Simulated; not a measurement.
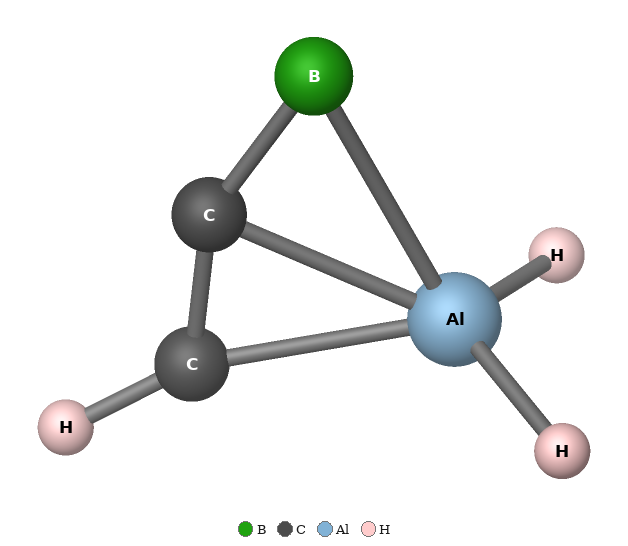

Charge −1, singlet. Computed geometry: PBE0-D4/def2-TZVPD optimisation. No frequency run is at hand to confirm it as a minimum. Method: RKS PBE0-D4/def2-TZVPPD.

What is the HOMO energy (Kohn–Sham orbital)?

−0.89 eV.

Give the dispersion correction at this level.

−15.2 kJ/mol.

A run of the PBE0-D4/def2-TZVPPD calculation behind this (7 atoms in its input) took 3.4 s on 2 threads of Arm Neoverse V2. The host was shared, and the program was a development build.
